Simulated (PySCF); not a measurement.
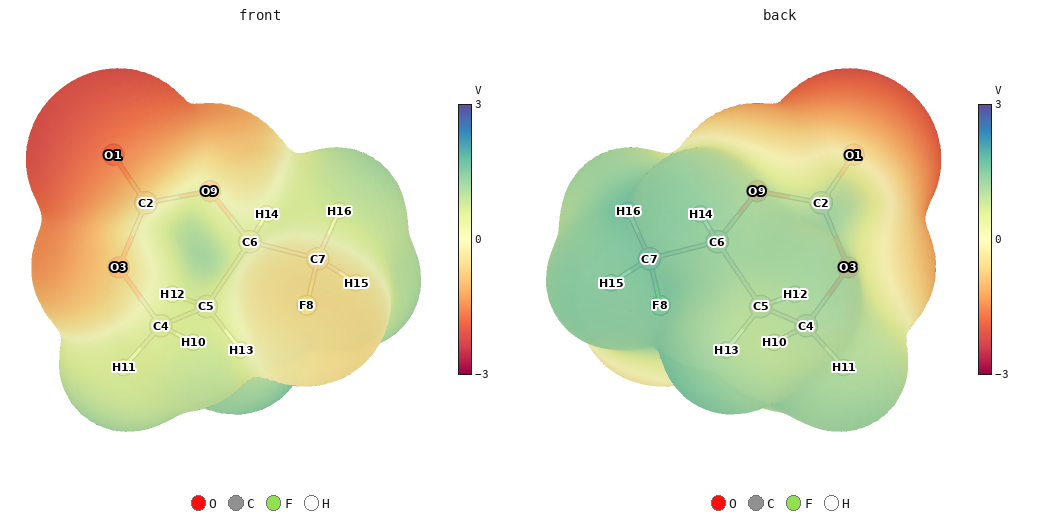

C5H7FO3 (SMILES O=C1OCC[C@H](CF)O1). The electrostatic potential painted on the density surface at 0.002 e/bohr³, seen from the front and from behind; red is negative and blue positive.

Geometry: GFN2-xTB.

All numbers below come from PBE0/pcSseg-1, SCF density, gas phase, non-relativistic (PySCF 2.14.0).

```yaml
atoms:
  - { symbol: O, position_ang: [-1.5043, 2.8216, -0.0261] }
  - { symbol: C, position_ang: [-1.1025, 1.6997, -0.0179] }
  - { symbol: O, position_ang: [-1.8866, 0.6950, 0.3689] }
  - { symbol: C, position_ang: [-1.3533, -0.6142, 0.5260] }
  - { symbol: C, position_ang: [-0.3836, -0.9340, -0.6037] }
  - { symbol: C, position_ang: [0.6951, 0.1483, -0.6352] }
  - { symbol: C, position_ang: [1.8449, -0.0958, 0.3522] }
  - { symbol: F, position_ang: [1.3999, -0.4433, 1.6000] }
  - { symbol: O, position_ang: [0.1541, 1.4508, -0.4224] }
  - { symbol: H, position_ang: [-0.8618, -0.6852, 1.5011] }
  - { symbol: H, position_ang: [-2.2183, -1.2806, 0.5137] }
  - { symbol: H, position_ang: [-0.9261, -0.9342, -1.5513] }
  - { symbol: H, position_ang: [0.0689, -1.9124, -0.4518] }
  - { symbol: H, position_ang: [1.1591, 0.1953, -1.6305] }
  - { symbol: H, position_ang: [2.4725, -0.9206, 0.0016] }
  - { symbol: H, position_ang: [2.4343, 0.8184, 0.4640] }
```

Which sites attract a positive test charge, and which a negative one?

A positive charge is drawn to the negative regions and a negative charge to the positive ones. The most negative region (about −2.1 V) lies over O1, the most positive (about +1.6 V) over C6, C7, H14 and H15. O1 is a likely acceptor of a hydrogen bond.

What dipole moment does the calculation give?

Its dipole moment is 6.30 D.

Run time: the PBE0/pcSseg-1 NMR shielding run behind this (16 atoms in its input) took 25 s of wall time on one thread of Intel Xeon 6975P-C, with a peak memory of 1 GiB. The host was shared, so the time is rough.
